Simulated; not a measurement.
## Resistance of the fcc Ni(111) / fcc Cu(111) interface, two mixed layers, 2x2

What does intermixing do to the resistance of the fcc Ni(111) / fcc Cu(111) interface, two mixed layers, 2x2?

Main program and level: unnamed code; plane-wave DFT, PBE, PAW files, collinear spin; ballistic transport by layer matching (Landauer), zero bias.

## (1) The structure

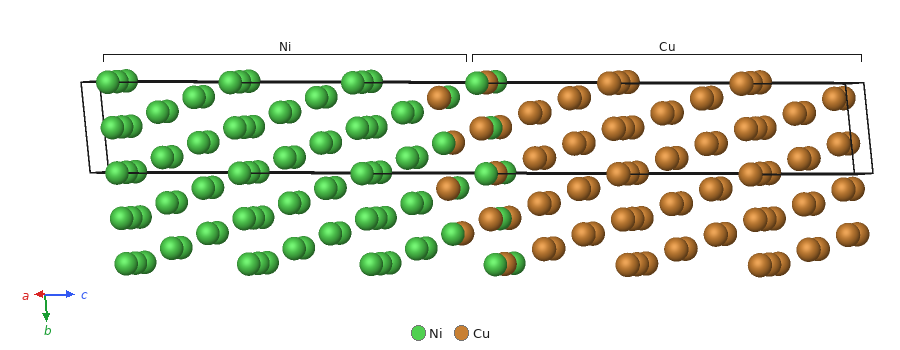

The starting structure, seen from the side, with the c axis across the page (nickel green, copper orange). 1×2×1 cells are drawn. Some periodic images of atoms are drawn too.

The cell holds 72 atoms: 36 Ni and 36 Cu. Its edges and angles: a = 5.048 Å, b = 5.048 Å, c = 37.113 Å, α = 90.0°, β = 90.0°, γ = 120.0°. It derives from Ni and Cu. Regions: Ni, 36 atoms (34 Ni and 2 Cu); Cu, 36 atoms (2 Ni and 34 Cu). The structure's axis is c.

## (2) Transmission: mixed layers, second draw

A second random filling shows the spread between draws.

The input, input.yaml:

```yaml
crystal:
  lattice:
    - [5.0480070266, 0.0, 0.0]
    - [-2.5240035133, 4.3717023235, 0.0]
    - [0.0, 0.0, 37.1131905944]
  atoms:
    - { symbol: Ni, position: [0.0, 0.0, 0.026944598], spin: 1.0 }
    - { symbol: Ni, position: [0.0, 0.5, 0.026944598], spin: 1.0 }
    - { symbol: Ni, position: [0.5, 0.0, 0.026944598], spin: 1.0 }
    - { symbol: Ni, position: [0.5, 0.5, 0.026944598], spin: 1.0 }
    - { symbol: Ni, position: [0.1666666667, 0.3333333333, 0.0803775138], spin: 1.0 }
    - { symbol: Ni, position: [0.1666666667, 0.8333333333, 0.0803775138], spin: 1.0 }
    - { symbol: Ni, position: [0.6666666667, 0.3333333333, 0.0803775138], spin: 1.0 }
    - { symbol: Ni, position: [0.6666666667, 0.8333333333, 0.0803775138], spin: 1.0 }
    - { symbol: Ni, position: [0.3333333333, 0.1666666667, 0.1338104296], spin: 1.0 }
    - { symbol: Ni, position: [0.3333333333, 0.6666666667, 0.1338104296], spin: 1.0 }
    - { symbol: Ni, position: [0.8333333333, 0.1666666667, 0.1338104296], spin: 1.0 }
    - { symbol: Ni, position: [0.8333333333, 0.6666666667, 0.1338104296], spin: 1.0 }
    - { symbol: Ni, position: [0.0, 0.0, 0.1872433454], spin: 1.0 }
    - { symbol: Ni, position: [0.0, 0.5, 0.1872433454], spin: 1.0 }
    - { symbol: Ni, position: [0.5, 0.0, 0.1872433454], spin: 1.0 }
    - { symbol: Ni, position: [0.5, 0.5, 0.1872433454], spin: 1.0 }
    - { symbol: Ni, position: [0.1666666667, 0.3333333333, 0.2406762612], spin: 1.0 }
    - { symbol: Ni, position: [0.1666666667, 0.8333333333, 0.2406762612], spin: 1.0 }
    - { symbol: Ni, position: [0.6666666667, 0.3333333333, 0.2406762612], spin: 1.0 }
    - { symbol: Ni, position: [0.6666666667, 0.8333333333, 0.2406762612], spin: 1.0 }
    - { symbol: Ni, position: [0.3333333333, 0.1666666667, 0.294109177], spin: 1.0 }
    - { symbol: Ni, position: [0.3333333333, 0.6666666667, 0.294109177], spin: 1.0 }
    - { symbol: Ni, position: [0.8333333333, 0.1666666667, 0.294109177], spin: 1.0 }
    - { symbol: Ni, position: [0.8333333333, 0.6666666667, 0.294109177], spin: 1.0 }
    - { symbol: Ni, position: [0.0, 0.0, 0.3475420928], spin: 1.0 }
    - { symbol: Ni, position: [0.0, 0.5, 0.3475420928], spin: 1.0 }
    - { symbol: Ni, position: [0.5, 0.0, 0.3475420928], spin: 1.0 }
    - { symbol: Ni, position: [0.5, 0.5, 0.3475420928], spin: 1.0 }
    - { symbol: Ni, position: [0.1666666667, 0.3333333333, 0.4009750086], spin: 1.0 }
    - { symbol: Ni, position: [0.1666666667, 0.8333333333, 0.4009750086], spin: 1.0 }
    - { symbol: Ni, position: [0.6666666667, 0.3333333333, 0.4009750086], spin: 1.0 }
    - { symbol: Ni, position: [0.6666666667, 0.8333333333, 0.4009750086], spin: 1.0 }
    - { symbol: Ni, position: [0.3333333333, 0.1666666667, 0.4544079244], spin: 1.0 }
    - { symbol: Cu, position: [0.3333333333, 0.6666666667, 0.4544079244] }
    - { symbol: Cu, position: [0.8333333333, 0.1666666667, 0.4544079244] }
    - { symbol: Ni, position: [0.8333333333, 0.6666666667, 0.4544079244], spin: 1.0 }
    - { symbol: Ni, position: [0.0, 0.0, 0.50996348], spin: 1.0 }
    - { symbol: Cu, position: [0.0, 0.5, 0.50996348] }
    - { symbol: Cu, position: [0.5, 0.0, 0.50996348] }
    - { symbol: Ni, position: [0.5, 0.5, 0.50996348], spin: 1.0 }
    - { symbol: Cu, position: [0.1666666667, 0.3333333333, 0.5676416753] }
    - { symbol: Cu, position: [0.1666666667, 0.8333333333, 0.5676416753] }
    - { symbol: Cu, position: [0.6666666667, 0.3333333333, 0.5676416753] }
    - { symbol: Cu, position: [0.6666666667, 0.8333333333, 0.5676416753] }
    - { symbol: Cu, position: [0.3333333333, 0.1666666667, 0.6253198706] }
    - { symbol: Cu, position: [0.3333333333, 0.6666666667, 0.6253198706] }
    - { symbol: Cu, position: [0.8333333333, 0.1666666667, 0.6253198706] }
    - { symbol: Cu, position: [0.8333333333, 0.6666666667, 0.6253198706] }
    - { symbol: Cu, position: [0.0, 0.0, 0.6829980659] }
    - { symbol: Cu, position: [0.0, 0.5, 0.6829980659] }
    - { symbol: Cu, position: [0.5, 0.0, 0.6829980659] }
    - { symbol: Cu, position: [0.5, 0.5, 0.6829980659] }
    - { symbol: Cu, position: [0.1666666667, 0.3333333333, 0.7406762612] }
    - { symbol: Cu, position: [0.1666666667, 0.8333333333, 0.7406762612] }
    - { symbol: Cu, position: [0.6666666667, 0.3333333333, 0.7406762612] }
    - { symbol: Cu, position: [0.6666666667, 0.8333333333, 0.7406762612] }
    - { symbol: Cu, position: [0.3333333333, 0.1666666667, 0.7983544565] }
    - { symbol: Cu, position: [0.3333333333, 0.6666666667, 0.7983544565] }
    - { symbol: Cu, position: [0.8333333333, 0.1666666667, 0.7983544565] }
    - { symbol: Cu, position: [0.8333333333, 0.6666666667, 0.7983544565] }
    - { symbol: Cu, position: [0.0, 0.0, 0.8560326518] }
    - { symbol: Cu, position: [0.0, 0.5, 0.8560326518] }
    - { symbol: Cu, position: [0.5, 0.0, 0.8560326518] }
    - { symbol: Cu, position: [0.5, 0.5, 0.8560326518] }
    - { symbol: Cu, position: [0.1666666667, 0.3333333333, 0.9137108471] }
    - { symbol: Cu, position: [0.1666666667, 0.8333333333, 0.9137108471] }
    - { symbol: Cu, position: [0.6666666667, 0.3333333333, 0.9137108471] }
    - { symbol: Cu, position: [0.6666666667, 0.8333333333, 0.9137108471] }
    - { symbol: Cu, position: [0.3333333333, 0.1666666667, 0.9713890424] }
    - { symbol: Cu, position: [0.3333333333, 0.6666666667, 0.9713890424] }
    - { symbol: Cu, position: [0.8333333333, 0.1666666667, 0.9713890424] }
    - { symbol: Cu, position: [0.8333333333, 0.6666666667, 0.9713890424] }
magnetization:
  spin_polarized: true
kpoints:
  mp_grid: { grid: [6, 6, 1] }
hamiltonian:
  xc: pbe
scf:
  occupations: { method: fermi_dirac, width: 0.1 }
output:
  transmission:
    leads: [[12, 16], [52, 56]]
    kmesh: [18, 18]
    e_range: [-0.06, 0.06]
    de: 0.04
  write_potential: true
  write_density: true
  volumetric_format: npy
```

The run is started by

```bash
dft run input.yaml --threads 4 --pin off --max-ram 15360MiB --backend cpu --events-out ev --progress --plain --runs-dir out
```

Numbers of over 12 decimals in the logs are rounded to 6 here.

The log of the run:

```text
Engine: dft, aarch64-unknown-linux-gnu
Pseudopotentials: kind: paw
Pseudopotential: Ni, paw, valence charge 18, recommended cutoff 420 eV (normal), Ni.paw
Pseudopotential: Cu, paw, valence charge 19, recommended cutoff 420 eV (normal), Cu.paw
Functional definition: PBE
  parameter kappa = 0.804
  parameter beta = 0.066725
  exchange = pbe_x(kappa = kappa, mu = beta*pi^2/3)
  correlation = pbe_c(beta = beta)
Crystal: 72 atoms, lattice volume = 819.028 Å³
Basis set: ecut = 420 eV, 16115 PW (Γ)
Bands: 821, of which v1, the nominal top of the filled ones, is band 666 counted from 1 (665 counted from 0)
Symmetry: 4 space group operations
Space group: Pm (ITA 6), of the structure as read, at distance tolerance 9.4e-5 Å
Magnetic group: BNS 6.18 (UNI 25), of the structure as read, at distance tolerance 9.4e-5 Å
k-points: 13 of 36 (time reversal used)
Non-local potential: Ni, projectors of the file, l = 0: 3, l = 1: 2, l = 2: 3, l = 3: 1
Non-local potential: Cu, projectors of the file, l = 0: 3, l = 1: 2, l = 2: 3, l = 3: 1
PAW form: soft (Blöchl's): semilocal exchange-correlation on the pseudo side does not see the compensation charge
PAW one-centre angular grid: Ni, 590 points (default); XC on 64 Gauss nodes
PAW one-centre angular grid: Cu, 590 points (default); XC on 64 Gauss nodes
Initial density: superposition of atomic densities (chi_scale 0.1, normalization cell)
Starting moments: Σ|m| = 36 μB on 36 of 72 sites
Initial wavefunctions: pseudopotential atomic-orbital guess
Functional: x = pbe(κ = 0.804, μ = 0.219515), c = pbe(β = 0.066725)
SCF iter   1: F=—  HF=-448726.527103 eV  |F-HF|=—  |Δ(HF+E_count)|=         —  Δρ=2.11e-1 (↑1.82e-1 ↓2.11e-1)  dr2=1.14e4  dr2_m=4.72e1  M=5.878 μB ∫|m|=6.871 μB  β_m=0.30  ethr=3.10e-3  ⟨swp⟩=11.7  Hψ=95486  notcnv=0  defer=2456
Mixer restart at iter 1: flushing history
preconditioner: auto → Kerker (q_TF=auto, 2.959 Å⁻¹)  [metal: Δε(μ)=0.001 eV  Ē_g=8.804 eV  σ=0.100 eV  W_gap=0.00  n_scr=388 (ndim 8)  ℏωp=35.7 eV  f_vac=0.000  D(μ)=137.19/eV (n_scr^D=2350)]
spin=Collinear: Kerker preconditioning applied to the charge; magnetization (m = ρ↑ − ρ↓) channel mixes plain (no charge-response kernel on spin).
SCF iter   2: F=—  HF=-448756.025266 eV  |F-HF|=—  |Δ(HF+E_count)|=    2.95e1  Δρ=5.29e-2 (↑5.10e-2 ↓5.29e-2)  dr2=2.09e2  dr2_m=6.13e-1  M=22.986 μB ∫|m|=24.793 μB  β_m=0.27  ethr=3.10e-3  ⟨swp⟩=3.0  Hψ=49457  notcnv=0  defer=2674
SCF iter   3: F=—  HF=-448728.791761 eV  |F-HF|=—  |Δ(HF+E_count)|=    2.72e1  Δρ=6.30e-2 (↑3.62e-2 ↓6.30e-2)  dr2=2.17e3  dr2_m=6.48e0  M=13.805 μB ∫|m|=15.421 μB  β_m=0.22  ethr=3.10e-3  ⟨swp⟩=3.0  Hψ=40360  notcnv=0  defer=2816  recentre
SCF iter   4: F=—  HF=-448737.318795 eV  |F-HF|=—  |Δ(HF+E_count)|=    8.53e0  Δρ=3.54e-2 (↑1.43e-2 ↓3.54e-2)  dr2=1.24e3  dr2_m=2.14e0  M=14.006 μB ∫|m|=15.916 μB  β_m=0.24  ethr=3.10e-3  ⟨swp⟩=2.0  Hψ=22234  notcnv=0  defer=2842
SCF iter   5: F=—  HF=-448738.976954 eV  |F-HF|=—  |Δ(HF+E_count)|=    1.66e0  Δρ=1.97e-2 (↑1.02e-2 ↓1.97e-2)  dr2=7.53e2  dr2_m=5.01e-1  M=13.265 μB ∫|m|=15.442 μB  β_m=0.25  ethr=3.10e-3  ⟨swp⟩=2.1  Hψ=22146  notcnv=0  defer=2869
SCF iter   6: F=—  HF=-448737.921972 eV  |F-HF|=—  |Δ(HF+E_count)|=    1.05e0  Δρ=1.23e-2 (↑1.17e-2 ↓1.23e-2)  dr2=2.77e2  dr2_m=1.78e-1  M=16.151 μB ∫|m|=18.351 μB  β_m=0.23  ethr=3.10e-3  ⟨swp⟩=2.0  Hψ=22109  notcnv=0  defer=2891
SCF iter   7: F=—  HF=-448736.788670 eV  |F-HF|=—  |Δ(HF+E_count)|=    1.13e0  Δρ=1.05e-2 (↑1.01e-2 ↓1.05e-2)  dr2=8.02e1  dr2_m=3.14e-1  M=18.635 μB ∫|m|=20.896 μB  β_m=0.31  ethr=3.10e-3  ⟨swp⟩=2.0  Hψ=22106  notcnv=0  defer=2894
SCF iter   8: F=—  HF=-448736.698589 eV  |F-HF|=—  |Δ(HF+E_count)|=   9.01e-2  Δρ=9.40e-3 (↑8.26e-3 ↓9.40e-3)  dr2=3.20e1  dr2_m=1.80e-1  M=19.348 μB ∫|m|=21.854 μB  β_m=0.35  ethr=3.10e-3  ⟨swp⟩=1.3  Hψ=21366  notcnv=0  defer=2894
[...]
SCF iter  29: F=—  HF=-448736.469154 eV  |F-HF|=—  |Δ(HF+E_count)|=   2.04e-9  Δρ=1.76e-6 (↑1.01e-6 ↓1.76e-6)  dr2=2.29e-7  dr2_m=1.58e-9  M=20.647 μB ∫|m|=23.684 μB  β_m=0.36  ethr=3.14e-12  ⟨swp⟩=1.1  Hψ=21348  notcnv=0  defer=2844
SCF iter  30: F=-448736.469154 eV  HF=-448736.469154 eV  |F-HF|=6.67e-8  |Δ(HF+E_count)|=   1.69e-9  Δρ=9.44e-7 (↑3.94e-7 ↓9.44e-7)  dr2=6.78e-8  dr2_m=7.43e-10  M=20.647 μB ∫|m|=23.684 μB  ethr=3.14e-12  ⟨swp⟩=35.7  Hψ=87321  notcnv=0
SCF 1 converged in 30 iterations: F = -448736.469154 eV  dr2 = 6.78e-8
[...]
transmission: 606 of 6006 steps passed
transmission: 1208 of 6006 steps passed
[...]
transmission: 6006 of 6006 steps passed
some or all of what a close reads of its open shells is tried by no SCF: some or all of their fillings by name were not asked, since the model of its bands would take too long in so large a cell. Whether a lower state lies along it is not known (a run that goes on reads the state that it goes on from)
SCF converged after 30 iterations
Magnetization: 20.6470 μB (676.3235 up, 655.6765 down)
Absolute magnetization: 23.7265 μB (∫|ρ↑−ρ↓|, with the PAW one-centre terms)
Spin contamination: 0.8321 ħ² per cell (⟨S²⟩ above its minimum at these occupations)
Per-site moments (μB) at R_I (Å): [(0.502742, 1.015126), (0.502188, 1.015126), (0.502188, 1.015126), (0.502742, 1.015126), (0.666995, 1.015126), (0.667351, 1.015126), (0.667351, 1.015126), (0.666995, 1.015126), (0.684207, 1.015126), (0.684979, 1.015126), (0.684979, 1.015126), (0.684207, 1.015126), (0.681931, 1.015126), (0.682821, 1.015126), (0.682821, 1.015126), (0.681931, 1.015126), (0.686122, 1.015126), (0.680678,  [...]
Free energy (F): -448736.469154 eV
Harris-Foulkes:  -448736.469154 eV  (|F-HF|=6.67e-8)
Internal energy: -448734.077806 eV  (E = F + TS)
E sigma→0 (E₀):  -448735.273480 eV
Entropy (-TS):   -2.391348 eV (-33.213 meV/atom)
Fermi energy:    17.347533 eV
--- Per-component energies (eV) ---
  E_band       = -23245.498953
  E_kinetic    = 20954.692062
  E_local      = -271531.567125  (includes V_loc(G=0)·N_el)
  E_nonlocal   = 36918.402995
  E_hartree    = 116840.517778
  E_xc         = -6275.985440
  E_vxc        = -8096.010635  (∫ρ·V_xc dr)
  E_paw        = -118532.912811  (= ΣΔE_a)
  E_vpaw       = -35172.073888  (= ΣTr[D̂ρ^β])
  E_aug_tail   = 0.026689  (compensation charges beyond the density's cutoff)
  E_ewald      = -227107.251953
  E_smearing   = -2.391348  (= −TS)
  E_closure    = -0.000000  (closes the sum)
  Σ components = -448736.469154   (vs F -448736.469154, Δ=0.00e0)
--- Band table (eV; the first three rows and the last of 26) ---
  k-point 0 ↑: bands = [... 662 lower, 16.9644, 16.9649, 16.9657, 16.9728, 17.0313, 17.0785, 17.1123, 17.1747, ... 151 higher]
  k-point 1 ↑: bands = [... 662 lower, 16.8637, 16.8758, 16.8884, 16.9211, 16.9322, 17.0123, 17.0273, 17.0435, ... 151 higher]
  k-point 2 ↑: bands = [... 662 lower, 16.8085, 16.8182, 16.8320, 16.8492, 16.8587, 16.8798, 16.8867, 16.9641, ... 151 higher]
  k-point 12 ↓: bands = [... 662 lower, 17.4626, 17.5128, 17.5203, 17.5354, 17.5383, 17.5442, 17.5467, 17.5537, ... 151 higher]
--- Transmission ---
  basis      : 199 plane waves across, 33 finite elements along
  points     : 91, standing for a mesh of 18 x 18
  energies   : 4 from -0.060000 to 0.060000 eV about the Fermi level, 0.040000 eV apart; the leads are filled to 0.000000 eV, and channels, transmission and decay are at -0.020000 eV
  crystal 0  : Ni4, at the sites [12, 16], period 1.9831 Å, over 15.86 Å; its Hamiltonian steps by up to 2.8 meV
    offset         : up to 0.0000 Å between an atom of the period and one for which it stands
    channels       : 2.604938e0 up, 6.993827e0 down
    conductance    : none, the energies end too early or step too widely for 300 K: set another output.transmission.e_range or a lower de, or, where they end at an eighth of basis.ecutwfc, a higher one
  crystal 1  : Cu4, at the sites [52, 56], period 2.1406 Å, over 17.12 Å; its Hamiltonian steps by up to 4.7 meV
    offset         : up to 0.0000 Å between an atom of the period and one for which it stands
    channels       : 3.046296e0 up, 3.046296e0 down
    conductance    : none, the energies end too early or step too widely for 300 K: set another output.transmission.e_range or a lower de, or, where they end at an eighth of basis.ecutwfc, a higher one
  junction   : crystal 0 to crystal 1, 8.63 to 27.12 Å
    transmission   : 2.315756e0 up, 2.336383e0 down
    conductance    : none, the energies end too early or step too widely for 300 K: set another output.transmission.e_range or a lower de, or, where they end at an eighth of basis.ecutwfc, a higher one
```

Run time: 1.9 h. Hardware: 4 threads of Arm Neoverse V1, shared host; peak memory 9 GiB; 7.2 h of CPU time.

The column dr2 measures how far the density is from self-consistency, as an energy; F and HF (Harris–Foulkes) agree once it is small.

This step gave:

- free energy: -448736.4692 eV
- energy at zero smearing: -448735.2735 eV
- Fermi energy: 17.35 eV
- magnetization: 20.65 μB
- absolute magnetization: 23.73 μB
- cell area: 22.07 Å²
- transmission, spin up: 2.316
- transmission, spin down: 2.336
- open channels, spin up: 2.605
- open channels, upper lead, spin up: 3.046
- open channels, spin down: 6.994
- open channels, upper lead, spin down: 3.046
- step of the lead's potential: 2.8 meV
- step of the upper lead's potential: 4.7 meV

Per spin. The transmission, zone mean by energy, zero at the Fermi level:

| energy (eV) | T up | T down |
| --- | --- | --- |
| -0.0600 | 2.27 | 2.34 |
| -0.0200 | 2.32 | 2.34 |
| 0.0200 | 2.37 | 2.35 |
| 0.0600 | 2.40 | 2.38 |

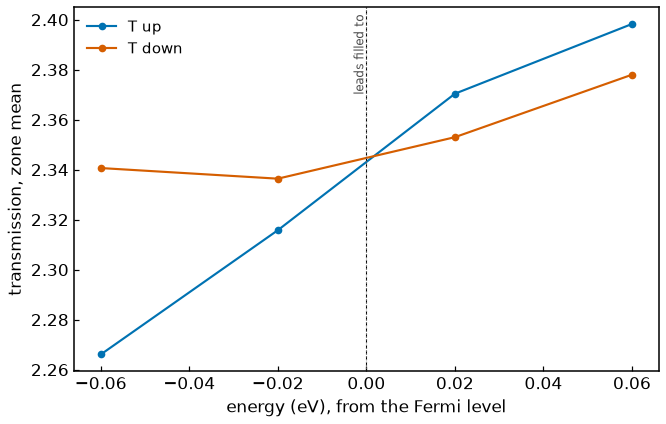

Transmission, zone mean against energy.

Per spin. Table of open channels, zone mean by energy, zero at the Fermi level:

| energy (eV) | lead up | upper lead up | lead down | upper lead down |
| --- | --- | --- | --- | --- |
| -0.0600 | 2.57 | 3.05 | 6.90 | 3.05 |
| -0.0200 | 2.60 | 3.05 | 6.99 | 3.05 |
| 0.0200 | 2.68 | 3.08 | 7.40 | 3.08 |
| 0.0600 | 2.68 | 3.06 | 7.78 | 3.06 |

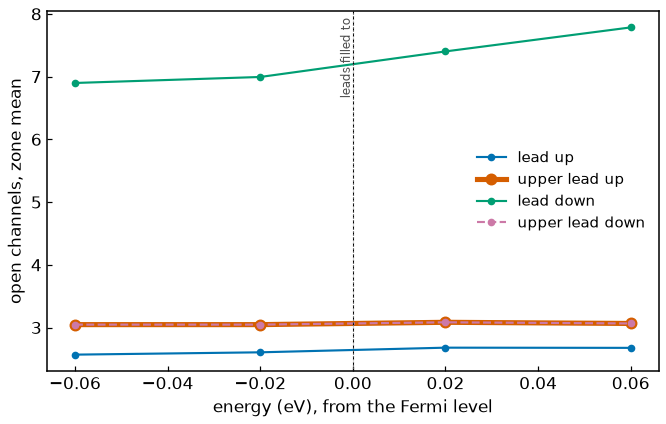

Open channels, zone mean against energy.

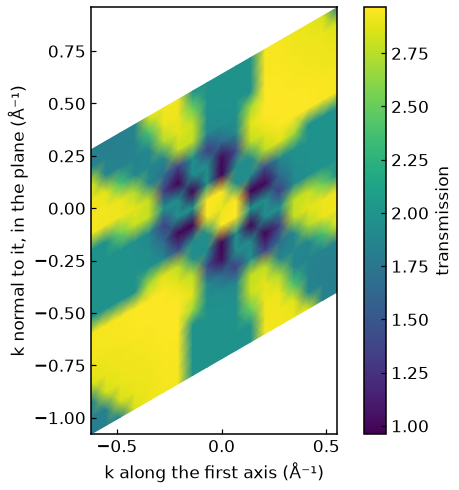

Transmission over k1 and k2. At -0.0200 eV from the Fermi level (the log's summary may quote the solved energy on the other side of it), spin up.

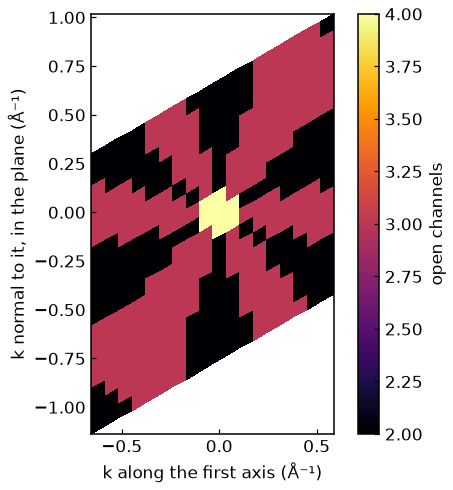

Open channels over k1 and k2. At -0.0200 eV from the Fermi level (the log's summary may quote the solved energy on the other side of it), spin up.

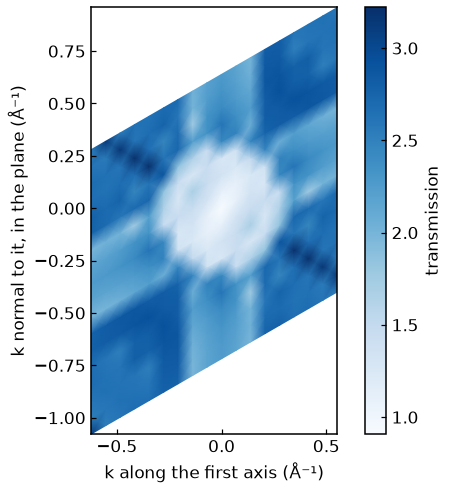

Transmission over k1 and k2. At -0.0200 eV from the Fermi level (the log's summary may quote the solved energy on the other side of it), spin down.

Nearest the Fermi level spin up passes 2.32 of 2.60 channels of the lower lead and spin down 2.34 of 6.99.

## (3) Resistance: mixed layers, second draw

This step: plane-wave DFT, PBE, PAW files, collinear spin; ballistic transport by layer matching (Landauer), zero bias; specific resistance of one interface, 1/T less the mean of the leads' 1/N.

Numbers from this step:

```
area resistance                                           : 0.3060 fΩ m²
T over the leads' mean channel count                      : 0.5854
spin asymmetry γ                                          : 0.4434 (R down - R up) / (R down + R up)
twice the interface resistance (2AR, or 2AR* for magnets) : 0.7617 fΩ m²
```

2AR*, the mean of the two spins' resistances, is 0.762 fΩ m² here.

## (4) Summary of results

| Quantity | Value |
| --- | --- |
| 2AR*, mixed layers, second draw | 0.762 fΩ m² |
| spin asymmetry γ, mixed layers, second draw | 0.443 |

One interface gives 2AR* = 0.762 fΩ m² (mixed layers, second draw). The formula assumes diffuse scattering between interfaces; layers sit on ideal sites at each metal's own atomic volume. One magnetic start was tried, and the two spins conduct in parallel without mixing. 1 further run is left out: refused by the program, or repeats without effect or without named leads.

[Logs are printed without paths, hosts, clocks, repeated set-up lines and the standing remarks that a program may print on its own settings, such as how far it seeks lower states.]

[Hosts, paths, dates, database ids (printed as entryN), source tags and the programs' standing remarks are cut or masked in the printed files.]
